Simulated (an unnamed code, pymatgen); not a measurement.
## Indexing a powder pattern

The list is the powder pattern of one crystalline phase, taken with neutrons of λ = 2.0775 Å. Its formula is Li2ScBr4.

The pattern is calculated, not measured: kinematic powder neutron diffraction, constant wavelength, bound coherent scattering lengths of natural elements, Lorentz factor 1/(sin² θ cos θ), nuclear scattering alone (pymatgen; isotropic B of 0.73 Å² (Br), 0.75 Å² (Sc) and 0.97 Å² (Li)). Listed are lines of intensity 1 or more between 10° and 105°, the first 28.

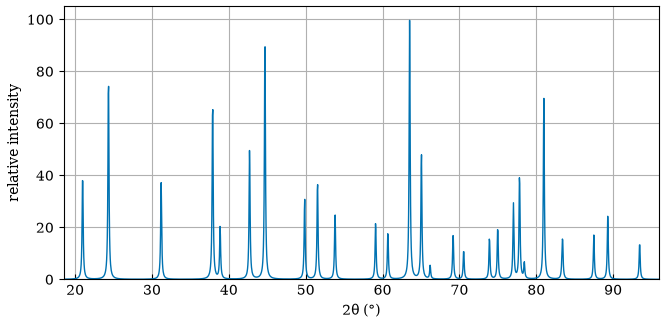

```csv
2θ (°),I
20.974,40.8
24.334,78.5
31.191,37.3
37.890,69.0
38.863,20.0
42.695,50.0
44.692,93.4
49.862,31.2
51.534,38.1
53.813,26.2
59.095,21.9
60.690,18.0
63.521,100.0
65.052,48.9
66.192,5.1
69.174,18.0
70.552,11.3
73.905,16.1
74.982,20.1
77.026,29.0
77.820,40.5
78.438,6.1
80.981,70.0
83.335,3.1
83.421,14.7
87.487,17.0
89.301,24.4
93.447,14.2
```

Find the lattice, the cell and the symmetry.

The lines index on tetragonal axes, where 1/d² = (h² + k²)/a² + l²/c². Least squares over the listed lines gives 1/a² = 0.033492 and 1/c² = 0.007676 Å⁻².

| 2θ (°) | 1/d² obs | hkl | 1/d² calc |
| --- | --- | --- | --- |
| 20.974 | 0.03070 | 002 | 0.03070 |
| 24.334 | 0.04117 | 101 | 0.04117 |
| 31.191 | 0.06699 | 110 | 0.06698 |
| 37.890 | 0.09769 | 112 | 0.09769 |
| 38.863 | 0.10257 | 103 | 0.10257 |
| 42.695 | 0.12281 | 004 | 0.12281 |
| 44.692 | 0.13397 | 200 | 0.13397 |
| 49.862 | 0.16468 | 202 | 0.16467 |
| 51.534 | 0.17514 | 211 | 0.17514 |
| 53.813 | 0.18979 | 114 | 0.18980 |
| 59.095 | 0.22539 | 105 | 0.22539 |
| 60.690 | 0.23655 | 213 | 0.23654 |
| 63.521 | 0.25678 | 204 | 0.25678 |
| 65.052 | 0.26793 | 220 | 0.26794 |
| 66.192 | 0.27633 | 006 | 0.27633 |
| 69.174 | 0.29864 | 222 | 0.29864 |
| 70.552 | 0.30910 | 301 | 0.30911 |
| 73.905 | 0.33492 | 310 | 0.33492 |

(The table shows the first 18 lines; the rest index alike.) Cell: a = 5.4642 Å, c = 11.4140 Å; volume 340.8 Å³.

All indices obey h+k+l=2n, so the lattice is body-centred (I). The space group sets no further condition on zones or rows. Absences alone leave I4, I-4, I4/m, I422, I4mm, I-4m2, I-42m and I4/mmm; intensities must choose among them.

In the model, 2 formula units of Li2ScBr4 fill the cell, 24.3 Å³ a site, density 3.69 g/cm³.

Structure used (Li₂ScBr₄, I4/mmm (no. 139)):

| site | atom | x | y | z |
| --- | --- | --- | --- | --- |
| 4c | Br | 0 | 1/2 | 0 |
| 4e | Br | 0 | 0 | 0.2421 |
| 2a | Sc | 0 | 0 | 0 |
| 4d | Li | 0 | 1/2 | 1/4 |

A made-up structure: cell and coordinates come from a PBE relaxation of a made-up starting structure.

Run times and hardware (Li2ScBr4), all on 4 threads of Intel Xeon 6975P-C (Granite Rapids), shared host:

| program | run | level | atoms | k-mesh | cutoff | wall time |
| --- | --- | --- | --- | --- | --- | --- |
| pymatgen | neutron powder pattern | – | – | – | – | 0.98 s |
| unnamed code | cell relaxation | PBE | 7 | 7×7×7 | 420 eV | 8.5 s |

[Logs are printed without paths, hosts, clocks, repeated set-up lines and the standing remarks that a program may print on its own settings, such as how far it seeks lower states.]

[A formula made up here can match a known compound.]
